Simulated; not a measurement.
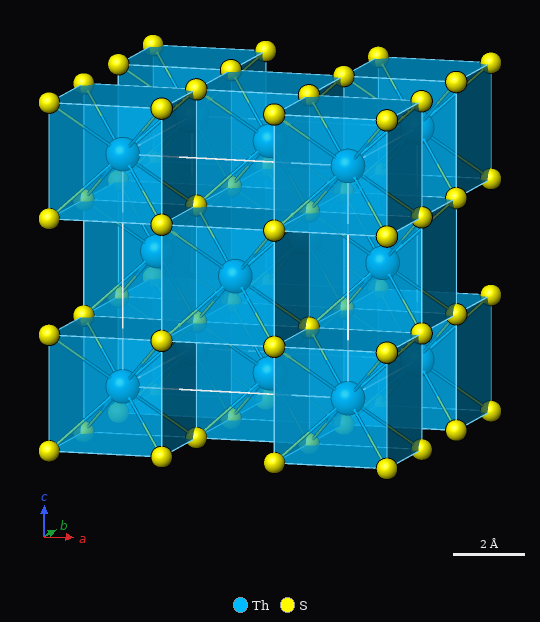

The input geometry (polyhedral view of the cell 4 times as large as that of the calculation, set on its symmetry axes, seen slightly off an axis; polyhedra are completed across the faces of the cell).

# Single-point calculation of ThS2

ThS2 (Fm-3m, 3 atoms in the cell), computed with DFT PBE, scalar-relativistic, plane waves, PAW, no spin polarisation.

The structure was built on a prototype by a generator; it need not be a known phase.

## Log
```
Engine: dft, aarch64-unknown-linux-gnu
Pseudopotentials: kind: paw
Pseudopotential: Th, paw, valence charge 12, recommended cutoff 420 eV (normal), Th.paw
Pseudopotential: S, paw, valence charge 6, recommended cutoff 420 eV (normal), S.paw
Functional definition: PBE
  parameter kappa = 0.804
  parameter beta = 0.06672455060314922
  exchange = pbe_x(kappa = kappa, mu = beta*pi^2/3)
  correlation = pbe_c(beta = beta)
Crystal: 3 atoms, lattice volume = 74.413 Å³
Basis set: ecut = 420 eV, 1459 PW (Γ), exchange–correlation on 64×64×64 points (8 copies of the dense FFT grid, shifted against one another)
Bands: 16, of which v1, the nominal top of the filled ones, is band 12 counted from 1 (11 counted from 0)
Symmetry: 48 space group operations
Space group: Fm-3m (ITA 225), of the structure as read, at distance tolerance 4.2e-5 Å
k-points: 8 of 64
Non-local potential: Th, projectors of the file, l = 0: 3, l = 1: 2, l = 2: 2, l = 3: 3
Non-local potential: S, projectors of the file, l = 0: 2, l = 1: 2, l = 2: 2
PAW form: soft (Blöchl's): semilocal exchange-correlation on the pseudo side does not see the compensation charge
PAW one-centre angular grid: Th, 590 points (default); XC on 64 Gauss nodes
PAW one-centre angular grid: S, 110 points (default); XC on 64 Gauss nodes
Initial density: superposition of atomic densities (neutral atoms: chi_scale 0, normalization atom), corrected by the library's trained network
Initial wavefunctions: pseudopotential atomic-orbital guess
Functional: x = pbe(κ = 0.804, μ = 0.2195149727645171), c = pbe(β = 0.06672455060314922)
SCF iter   1: F=—  HF=-15043.888153 eV  |F-HF|=—  |Δ(HF+E_count)|=         —  Δρ=3.67e-3  dr2=3.31e-3  ethr=1.77e-3  ⟨swp⟩=5.0  Hψ=602  notcnv=0
preconditioner: auto → none  [insulator: Δε(μ)=2.569 eV  Ē_g=10.696 eV  σ=0.100 eV  W_gap=1.00  n_scr=14 (ndim 8)  ℏωp=20.2 eV  f_vac=0.033  D(μ)=0.00/eV (n_scr^D=0)  ε∞_Penn≈4.6]
SCF iter   2: F=—  HF=-15043.890436 eV  |F-HF|=—  |Δ(HF+E_count)|=   2.28e-3  Δρ=2.06e-3  dr2=1.16e-3  ethr=1.38e-5  ⟨swp⟩=2.2  Hψ=295  notcnv=0
SCF iter   3: F=—  HF=-15043.891972 eV  |F-HF|=—  |Δ(HF+E_count)|=   1.54e-3  Δρ=9.19e-4  dr2=7.75e-4  ethr=4.85e-6  ⟨swp⟩=2.0  Hψ=206  notcnv=0
SCF iter   4: F=—  HF=-15043.892346 eV  |F-HF|=—  |Δ(HF+E_count)|=   3.74e-4  Δρ=6.99e-5  dr2=3.36e-6  ethr=3.23e-6  ⟨swp⟩=2.2  Hψ=192  notcnv=0
SCF iter   5: F=—  HF=-15043.892296 eV  |F-HF|=—  |Δ(HF+E_count)|=   5.09e-5  Δρ=3.86e-5  dr2=7.30e-7  ethr=1.40e-8  ⟨swp⟩=2.0  Hψ=209  notcnv=0
SCF iter   6: F=-15043.892299 eV  HF=-15043.892299 eV  |F-HF|=6.98e-9  |Δ(HF+E_count)|=   3.17e-6  Δρ=9.62e-6  dr2=2.73e-8  ethr=4.17e-10  ⟨swp⟩=5.1  Hψ=694  notcnv=0
SCF 1 converged in 6 iterations: F = -15043.892299 eV  dr2 = 2.73e-8
  greatest PAW one-centre occupation: 0.979 electrons in one spin orbital (limit 2), on the Th atom at site 0 (counted from 0), in its partial waves of l = 0
SCF converged after 6 iterations
Free energy (F): -15043.892299 eV
Harris-Foulkes:  -15043.892299 eV  (|F-HF|=6.98e-9)
Internal energy: -15043.892299 eV  (E = F + TS)
E sigma→0 (E₀):  -15043.892299 eV
Fermi energy:    10.114153 eV
--- Per-component energies (eV) ---
  E_band       = -29.759751
  E_kinetic    = 441.758261
  E_local      = -655.526482  (includes V_loc(G=0)·N_el)
  E_nonlocal   = 216.276116
  E_hartree    = 189.586343
  E_xc         = -584.427088
  E_vxc        = -354.072169  (∫ρ·V_xc dr)
  E_paw        = -13250.001643  (= ΣΔE_a)
  E_vpaw       = -57.367820  (= ΣTr[D̂ρ^β])
  E_aug_tail   = 0.000003  (compensation charges beyond the density's cutoff)
  E_ewald      = -1401.557810
  E_smearing   = -0.000000  (= −TS)
  E_closure    = -0.000000  (closes the sum)
  Σ components = -15043.892299   (vs F -15043.892299, Δ=0.00e0)
--- Forces (eV/Å), atoms counted from 1 ---
  atom   1  Th    -0.00000000     0.00000000    -0.00000000
  atom   2  S     -0.00000000     0.00000000    -0.00000000
  atom   3  S     -0.00000000     0.00000000     0.00000000
  max |Σ_I F_I| component: 4.63e-17 eV/Å
--- Stress (GPa, compression-positive) ---
       -0.050318      -0.000000       0.000000
       -0.000000      -0.050318       0.000000
        0.000000      -0.000000      -0.050318
  P = ⅓ Tr σ = -0.0503 GPa (-0.503 kbar)
--- Band table (eV; the first three rows and the last of 8) ---
  k-point 0: bands = ["-29.5630", "-7.4874", "-7.4874", "-7.4874", "-3.4494", "-1.4710", "5.1860", "5.1860", "5.1860", "8.5401", "8.5401", "8.5401", "11.3913", "11.3913", "12.4769", "12.4769"]
  k-point 1: bands = ["-29.5589", "-7.7999", "-7.5147", "-7.5147", "-2.8441", "-1.7371", "5.5590", "5.5590", "6.2339", "7.7257", "8.0195", "8.0195", "11.9119", "11.9119", "12.2921", "12.4859"]
  k-point 2: bands = ["-29.5549", "-8.0537", "-7.5416", "-7.5416", "-2.6556", "-1.4831", "5.9621", "5.9621", "6.9233", "7.1848", "7.7131", "7.7131", "11.6421", "12.1686", "12.1686", "12.2615"]
  k-point 7: bands = ["-29.5522", "-7.8842", "-7.8842", "-7.6204", "-1.8783", "-1.8783", "5.1227", "5.8224", "7.3157", "7.3157", "8.2559", "8.6315", "11.7005", "12.1295", "12.1295", "12.3555"]
```

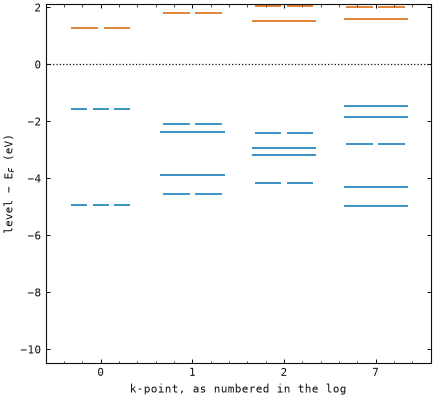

Kohn–Sham levels near the Fermi level (dotted) at the few k-points that the log prints; levels within 0.02 eV of each other stand side by side. Among these points the highest filled and lowest empty levels are 2.76 eV apart; the gap on the full mesh, 2.56 eV, has an edge at a point that isn't printed.

The run was set up as follows.

## The input
```yaml
crystal:
  lattice:
    - [0.0, 3.3384135116, 3.3384135116]
    - [3.3384135116, 0.0, 3.3384135116]
    - [3.3384135116, 3.3384135116, 0.0]
  atoms:
    - { symbol: Th, position: [0.0, 0.0, 0.0] }
    - { symbol: S, position: [0.25, 0.25, 0.25] }
    - { symbol: S, position: [0.75, 0.75, 0.75] }
basis:
  ecutwfc: 420
kpoints:
  mp_grid: { grid: [4, 4, 4] }
hamiltonian:
  xc: pbe
scf:
  occupations: { method: gaussian, width: 0.1 }
output:
  forces: true
  stress: true
  eigenvalues: true
```

Launch command:
```bash
dft run input.yaml --threads 2 --pin off --max-ram 5632MiB --backend cpu --events-out ev --progress --plain --runs-dir out
```

## Summary

| quantity | value |
| --- | --- |
| outcome | converged |
| space group (tolerance 0.01 Å) | Fm-3m (225) |
| electrons treated | 24 |
| free energy | −15043.8923 eV |
| Fermi energy | 10.114 eV |
| gap on the k-point mesh | 2.56 eV |
| pressure | −0.05 GPa |
| largest force (length of the vector) | under 0.001 eV/Å |
| hardware | 2 threads of Arm Neoverse V2, 24 GiB of memory available, shared host |
| wall time | 0.51 s (CPU time 0.88 s) |
| peak memory | 0.31 GiB |

## Notes

Spin–orbit coupling is left out, which matters for Th.
